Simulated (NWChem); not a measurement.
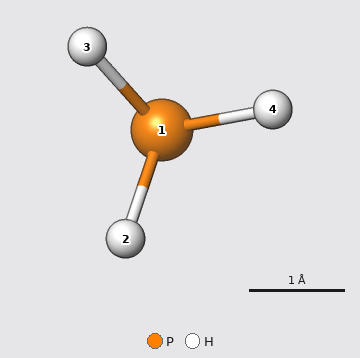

**Figure 1.** The input geometry (ball-and-stick view, seen on its broad side; atoms are numbered from 1 in the order of the input).

**Single-point calculation of PH₃**

PH₃, computed with revPBE/jun-cc-pV(D+d)Z, RKS, dispersion D3(0) (NWChem 7.3.0).

Input file:
```
start run
memory stack 880 mb heap 220 mb global 1100 mb
geometry units atomic noautosym nocenter noautoz
   P    2.12743477   4.27106450  -4.82365821
   H    0.73499008   2.07739483  -5.49254567
   H    4.49254040   3.06061933  -5.19704920
   H    2.06805958   5.24795842  -7.32170608
end
basis spherical bse
   * library "jun-cc-pV(D+d)Z"
end
dft
   xc revpbe cpbe96
   mult 1
   disp vdw 3
   grid fine
   convergence energy 1e-08
   iterations 100
   mulliken
   print low
end
task dft energy
```

Machine: 1 thread of AMD EPYC (Zen 5), 16 GiB of memory available, shared host.

Launch command:
```bash
nwchem run.nw > run.out
```

What the program printed:
```
Northwest Computational Chemistry Package (NWChem) 7.3.0
             --------------------------------------------------------

           Job information
           ---------------

    nwchem branch   = 7.3.0
    use scalapack   = T
    input           = run.nw
    prefix          = run.
    data base       = ./run.db
    status          = startup
    nproc           =        1

           Memory information
           ------------------

    heap     =     28835834 doubles =      220.0 Mbytes
    stack    =    115343359 doubles =      880.0 Mbytes
    global   =    144179200 doubles =     1100.0 Mbytes (distinct from heap & stack)
    total    =    288358393 doubles =     2200.0 Mbytes
    verify   = yes
    hardfail = no

           Directory information
           ---------------------

  0 permanent = .
  0 scratch   = .

                                NWChem Input Module
                                -------------------

                             Geometry "geometry" -> ""
                             -------------------------

 Output coordinates in a.u. (scale by  1.000000000 to convert to a.u.)

  No.       Tag          Charge          X              Y              Z
 ---- ---------------- ---------- -------------- -------------- --------------
    1 P                   15.0000     2.12743477     4.27106450    -4.82365821
    2 H                    1.0000     0.73499008     2.07739483    -5.49254567
    3 H                    1.0000     4.49254040     3.06061933    -5.19704920
    4 H                    1.0000     2.06805958     5.24795842    -7.32170608

      Atomic Mass
      -----------

      P                 30.973760
      H                  1.007825

 Effective nuclear repulsion energy (a.u.)      17.5425996751

            Nuclear Dipole moment (a.u.)
            ----------------------------
        X                 Y               Z
 ---------------- ---------------- ----------------
    39.2071116100    74.4519400800   -90.3661741000

            XYZ format geometry
            -------------------
     4
 geometry
 P                     1.12579008     2.26015016    -2.55257018
 H                     0.38894003     1.09931008    -2.90653021
 H                     2.37735017     1.61961012    -2.75016020
 H                     1.09437008     2.77710020    -3.87448028

 ==============================================================================
                                internuclear distances
 ------------------------------------------------------------------------------
       center one      |      center two      | atomic units |       a.u.
 ------------------------------------------------------------------------------
    2 H                |   1 P                |     2.68300  |     2.68300
    3 H                |   1 P                |     2.68297  |     2.68297
    4 H                |   1 P                |     2.68293  |     2.68293
 ------------------------------------------------------------------------------
                         number of included internuclear distances:          3
 ==============================================================================

 ==============================================================================
                                 internuclear angles
 ------------------------------------------------------------------------------
        center 1       |       center 2       |       center 3       |  degrees
 ------------------------------------------------------------------------------
    2 H                |   1 P                |   3 H                |    93.09
    2 H                |   1 P                |   4 H                |    93.10
    3 H                |   1 P                |   4 H                |    93.11
 ------------------------------------------------------------------------------
                            number of included internuclear angles:          3
 ==============================================================================

 Summary of "ao basis" -> "" (spherical)
 ------------------------------------------------------------------------------
       Tag                 Description            Shells   Functions and Types
 ---------------- ------------------------------  ------  ---------------------
 *                      jun-cc-pV(D+d)Z               on all atoms

  pbe96 is a nonlocal functional; adding pw91lda local functional.

                                 NWChem DFT Module
                                 -----------------

                      Basis "ao basis" -> "ao basis" (spherical)
                      -----
  [basis functions not shown]

 Summary of "ao basis" -> "ao basis" (spherical)
 ------------------------------------------------------------------------------
       Tag                 Description            Shells   Functions and Types
 ---------------- ------------------------------  ------  ---------------------
 P                      jun-cc-pV(D+d)Z             11       27   5s4p2d
 H                      jun-cc-pV(D+d)Z              3        5   2s1p

  Caching 1-el integrals
   Time after variat. SCF:      0.2

     ---------------------------------------------
      Total Density - Mulliken Population Analysis
     ---------------------------------------------

    Atom       Charge   Shell Charges
 -----------   ------   -------------------------------------------------------
    1 P   15    15.22   2.00  2.01  0.91  0.78  0.03  6.00  1.73  1.60  0.08  0.00  0.08
    2 H    1     0.93   0.65  0.26  0.02
    3 H    1     0.93   0.65  0.26  0.02
    4 H    1     0.93   0.65  0.26  0.02
   Time prior to 1st pass:      0.2

           Memory utilization after 1st SCF pass:
           Heap Space remaining (MW):        0.00                  12
          Stack Space remaining (MW):      115.34           115342988

   convergence    iter        energy       DeltaE   RMS-Dens  Diis-err    time
 ---------------- ----- ----------------- --------- --------- ---------  ------
 d= 0,ls=0.0,diis     1   -343.0665621359 -3.61D+02  7.44D-03  1.02D-01     0.5
 d= 0,ls=0.0,diis     2   -343.0762208659 -9.66D-03  2.64D-03  1.38D-02     0.8
 d= 0,ls=0.0,diis     3   -343.0783122653 -2.09D-03  8.54D-04  3.05D-03     1.0
 d= 0,ls=0.0,diis     4   -343.0787865113 -4.74D-04  2.31D-04  8.01D-05     1.3
 d= 0,ls=0.0,diis     5   -343.0788006775 -1.42D-05  4.95D-05  6.08D-06     1.6
 d= 0,ls=0.0,diis     6   -343.0788016430 -9.65D-07  4.58D-06  5.42D-08     1.9
 d= 0,ls=0.0,diis     7   -343.0788016547 -1.18D-08  9.58D-08  3.08D-11     2.1
 d= 0,ls=0.0,diis     8   -343.0788016547 -5.97D-12  1.39D-08  1.57D-13     2.4

         Total DFT energy =     -343.078801654743
      One electron energy =     -508.460176124512
           Coulomb energy =      172.088545469258
    Exchange-Corr. energy =      -24.249132014854
 Nuclear repulsion energy =       17.542599675087

    Dispersion correction =       -0.000638659721

 Numeric. integr. density =       17.999999394711

     Total iterative time =      2.2s

     ---------------------------------------------
      Total Density - Mulliken Population Analysis
     ---------------------------------------------

    Atom       Charge   Shell Charges
 -----------   ------   -------------------------------------------------------
    1 P   15    15.14   2.00  2.03  0.91  0.79  0.04  6.01  1.81  1.35  0.09  0.00  0.10
    2 H    1     0.95   0.72  0.21  0.02
    3 H    1     0.95   0.72  0.21  0.02
    4 H    1     0.95   0.72  0.21  0.02

     -------------------------------------------
      Total Density - Lowdin Population Analysis
     -------------------------------------------

    Atom       Charge   Shell Charges
 -----------   ------   -------------------------------------------------------
    1 P   15    15.03   2.00  1.80  0.88  0.63  0.13  5.94  1.71  1.54  0.25  0.00  0.15
    2 H    1     0.99   0.61  0.32  0.05
    3 H    1     0.99   0.61  0.32  0.05
    4 H    1     0.99   0.61  0.32  0.05

 Task  times  cpu:        2.4s     wall:        2.4s
 Total times  cpu:        2.4s     wall:        2.4s
```

Results in brief:

```json
{"quantity": "outcome", "value": "converged"}
{"quantity": "total energy", "value": "−343.078802 hartree"}
{"quantity": "dispersion energy", "value": "−0.000639 hartree"}
{"quantity": "wall time", "value": "2.9 s"}
{"quantity": "peak memory", "value": "0.12 GiB"}
```
